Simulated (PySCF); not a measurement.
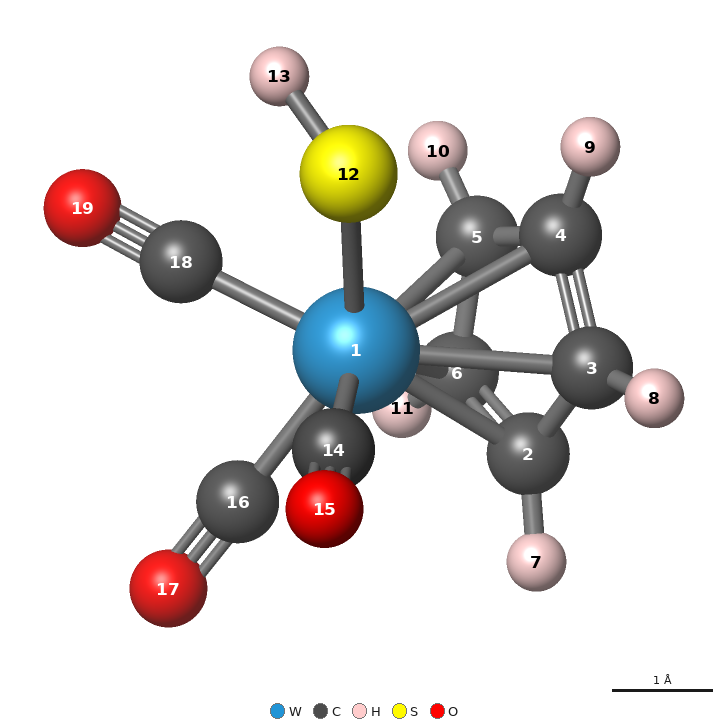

Atoms carry their numbers in the input. Charge 0, singlet. The geometry was computed by an optimisation with PBE0-D3(BJ)/def2-SVP. No frequency run is at hand to confirm it as a minimum.

Which atoms are bonded, and how long are the bonds? Leave out bonds to hydrogen.

```csv
bond,length (Å)
W1–C2,2.317
W1–C3,2.381
W1–C4,2.424
W1–C5,2.385
W1–C6,2.317
W1–S12,2.524
W1–C14,2.007
W1–C16,1.997
W1–C18,1.997
C2–C3,1.427
C2–C6,1.429
C3–C4,1.419
C4–C5,1.418
C5–C6,1.427
C14–O15,1.147
C16–O17,1.150
C18–O19,1.149
```

The PBE0-D3(BJ)/def2-SVP geometry optimisation behind this (19 atoms in its input) took 12 min of wall time on 2 threads of Intel Xeon Platinum 8375C, with a peak memory of 1.4 GiB. The host was shared with other jobs.
